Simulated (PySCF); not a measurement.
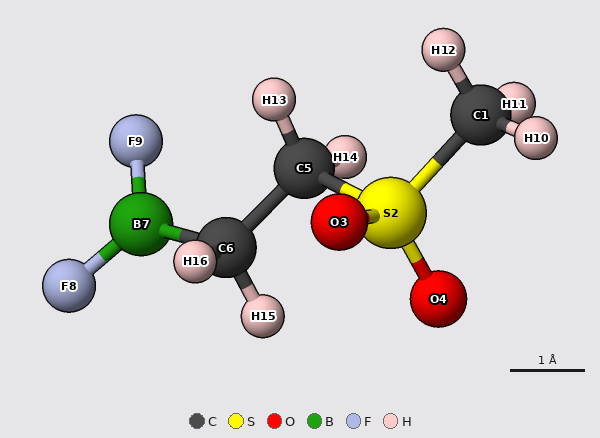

The structure as given in the input (ball-and-stick view, seen at a tilt; atoms are numbered from 1 in the order of the input). Bond lengths as drawn: B–C 1.58 Å, B–F 1.31 to 1.32 Å, C–C 1.52 Å, C–H 1.08 to 1.09 Å, C–S 1.82 Å and O–S 1.44 Å.

## Run report: C3H7BF2O2S, NMR shielding calculation

System: C3H7BF2O2S.
Method: GIAO HCTH407/pcseg-1 NMR shielding, non-relativistic, IEF-PCM dimethylsulfoxide (PySCF 2.14.0).

The geometry comes from this level: GFN2-xTB. It belongs to a series of runs on one base structure; here: solvent dimethylsulfoxide; HCTH407/pcseg-1. Figures and captions count atoms from 1; the log counts them from 0 in places.

The input:
```
{"job": {"kind": "nmr", "xc": "HCTH407", "basis": "pcseg-1", "solvent": "dimethylsulfoxide", "pop": false}, "charge": 0, "multiplicity": 1}
C     -2.573237     0.594832     0.013130
S     -1.179235    -0.557816    -0.154506
O     -0.956706    -0.812144    -1.550756
O     -1.409073    -1.688468     0.701118
C      0.253439     0.368414     0.493124
C      1.454150    -0.552657     0.352525
B      2.831876     0.050762     0.827797
F      3.957691    -0.626010     0.791674
F      2.956910     1.275935     1.296286
H     -3.466723     0.089730    -0.331769
H     -2.668196     0.857786     1.058227
H     -2.368097     1.459954    -0.602883
H      0.355141     1.269952    -0.103033
H      0.042465     0.613399     1.529365
H      1.240698    -1.476066     0.899556
H      1.521296    -0.858660    -0.696300
```

The first line tells a small driver script what to run in PySCF; the rest is the geometry in Å.

Hardware: 1 CPU thread, shared host.

Command:
```bash
OMP_NUM_THREADS=1 python <driver script> task.json out
```

Log:
```
coarse grid: 14656 points
cycle   1  E = -891.2410026553  dE =  1.569e+00  |g| = 1.293e+00  |ddm| = 4.320e+00
cycle   2  E = -890.1680661862  dE =  1.073e+00  |g| = 2.669e+00  |ddm| = 3.740e+00
cycle   3  E = -891.5276980778  dE = -1.360e+00  |g| = 3.347e-01  |ddm| = 2.930e+00
cycle   4  E = -891.5533652009  dE = -2.567e-02  |g| = 1.012e-01  |ddm| = 4.017e-01
cycle   5  E = -891.5553353634  dE = -1.970e-03  |g| = 3.205e-02  |ddm| = 9.126e-02
cycle   6  E = -891.5555448798  dE = -2.095e-04  |g| = 7.422e-03  |ddm| = 3.467e-02
cycle   7  E = -891.5555547238  dE = -9.844e-06  |g| = 2.317e-03  |ddm| = 7.239e-03
final grid: 139808 points
cycle   8  E = -891.6348819299  dE = -8.011e-05  |g| = 1.735e-02  |ddm| = 4.896e-02
cycle   9  E = -891.6347497805  dE =  1.321e-04  |g| = 3.168e-02  |ddm| = 3.953e-02
cycle  10  E = -891.6349344740  dE = -1.847e-04  |g| = 3.833e-03  |ddm| = 2.790e-02
cycle  11  E = -891.6349373307  dE = -2.857e-06  |g| = 3.980e-04  |ddm| = 3.488e-03
cycle  12  E = -891.6349373572  dE = -2.642e-08  |g| = 1.742e-04  |ddm| = 4.672e-04
cycle  13  E = -891.6349373635  dE = -6.386e-09  |g| = 4.948e-05  |ddm| = 1.947e-04
cycle  14  E = -891.6349373639  dE = -3.788e-10  |g| = 2.724e-05  |ddm| = 6.442e-05
```

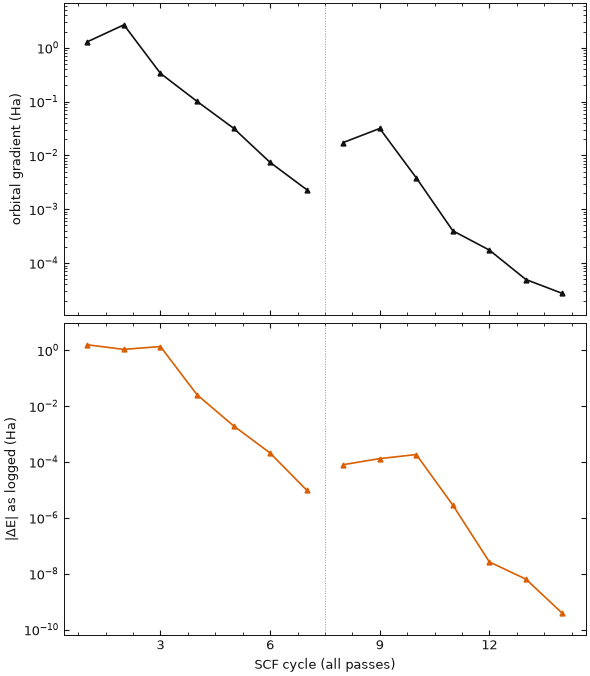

Convergence of the self-consistent field: orbital gradient and size of the energy change against the SCF cycle. The dotted line marks the change from a coarse to the final integration grid. The first 7 cycles use a coarse grid, the final grid takes over at cycle 8, and the field converges after 14 cycles in all.

```
converged SCF energy = -891.6349373639

GIAO shielding tensors (ppm)
atom      isotropic    diamagn.    paramagn.     s11        s22        s33       span
  0 C      146.234     258.151    -111.917    117.945    123.562    197.197     79.252
  1 S      182.580    1055.069    -872.489     41.084    191.024    315.631    274.548
  2 O      162.373     400.019    -237.645    104.378    121.155    261.587    157.208
  3 O      162.475     397.916    -235.441    105.956    122.093    259.375    153.419
  4 C      133.805     262.402    -128.598    109.026    114.215    178.173     69.147
  5 C      184.978     257.209     -72.231    179.636    180.251    195.046     15.410
  6 B       79.344     198.121    -118.777     56.901     80.725    100.407     43.506
  7 F      255.381     461.879    -206.499     94.243    303.409    368.489    274.246
  8 F      253.751     468.041    -214.290     83.085    299.932    378.235    295.150
  9 H       28.858      27.388       1.471     26.370     26.414     33.790      7.421
 10 H       28.988      31.133      -2.145     25.815     27.451     33.698      7.883
 11 H       29.013      31.925      -2.912     25.834     27.428     33.777      7.943
 12 H       28.779      36.201      -7.422     24.523     29.863     31.951      7.428
 13 H       28.777      35.264      -6.487     24.611     29.749     31.972      7.361
 14 H       30.030      32.506      -2.477     24.366     30.807     34.915     10.549
 15 H       29.991      33.434      -3.443     24.319     30.896     34.759     10.440
```

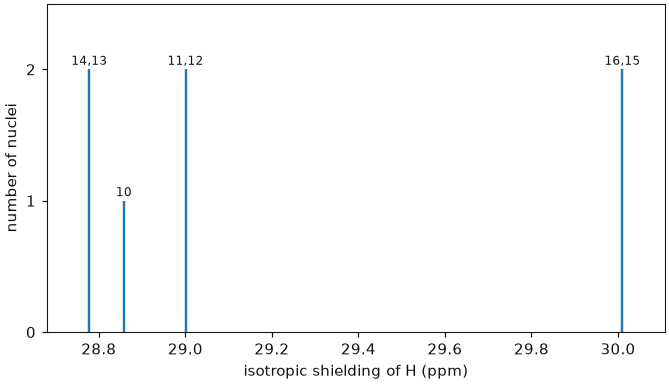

Isotropic shieldings of the hydrogen nuclei in this fixed geometry, labelled by atom number; shielding grows to the right, so chemical shift grows to the left. The least shielded is H14 (28.8 ppm), the most shielded H15 (30.0 ppm).

Results in brief:

```csv
quantity,value
outcome,converged
total energy,−891.634937 hartree
HOMO,−7.15 eV
LUMO,−0.76 eV
dipole moment,4.83 D
"isotropic shielding, C",133.8 to 185.0 ppm
"isotropic shielding, S",182.6 ppm
"isotropic shielding, O",162.4 to 162.5 ppm
"isotropic shielding, B",79.3 ppm
"isotropic shielding, F",253.8 to 255.4 ppm
wall time,30 s (CPU time 19 s; the host was busy)
peak memory,0.78 GiB
```

Settings chosen away from the usual ones: solvent dimethylsulfoxide; HCTH407/pcseg-1.

Hardware: one thread of Intel Xeon 6975P-C. The machine was shared with other jobs.
